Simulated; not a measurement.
# LaP: infrared lines

LaP (space group F4̄3m, No. 216), a = 6.628 Å. The modes were computed with PBE by linear response (a plane-wave cutoff of 420 eV and 6 × 6 × 6 k-points), at the computed lattice constants. Each line is drawn with a width of 12 cm⁻¹, chosen for the plot; the lines are those of transverse modes, and the longitudinal ones of polar modes lie higher.

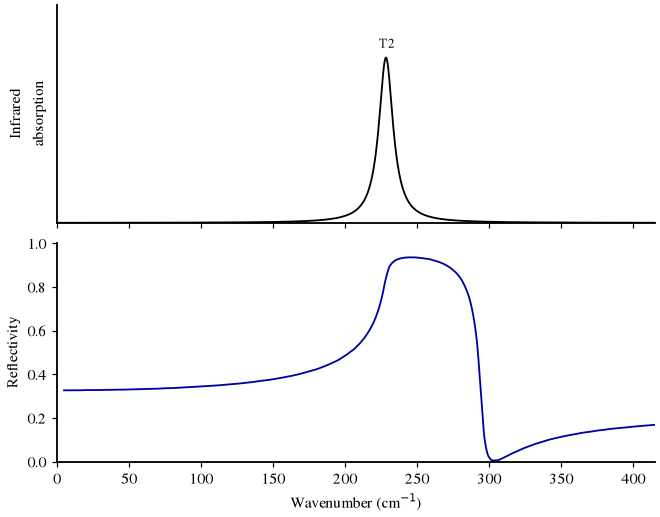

With two atoms in the primitive cell there are 3 optical modes. The two transverse ones lie at 228.4 cm⁻¹; the longitudinal one is lifted by its electric field. The vibrations raise the dielectric constant from 8.03 (electrons alone) to 13.41. By the Lyddane–Sachs–Teller relation the longitudinal partner of the single infrared mode then lies at 295 cm⁻¹. More than 80 % of the light is reflected from about 225 to 285 cm⁻¹: the reststrahlen band. The reflectivity treats each mode as an oscillator whose damping is assumed to be 2 % of its frequency.

The structure was drawn up for calculations; no measured crystal of this kind stands behind it.

The run (DFPT phonons, PBE, LaP, 2 atoms, k-mesh 6×6×6, cutoff 420 eV) took 9.5 s on 4 threads of Arm Neoverse V2, shared host.
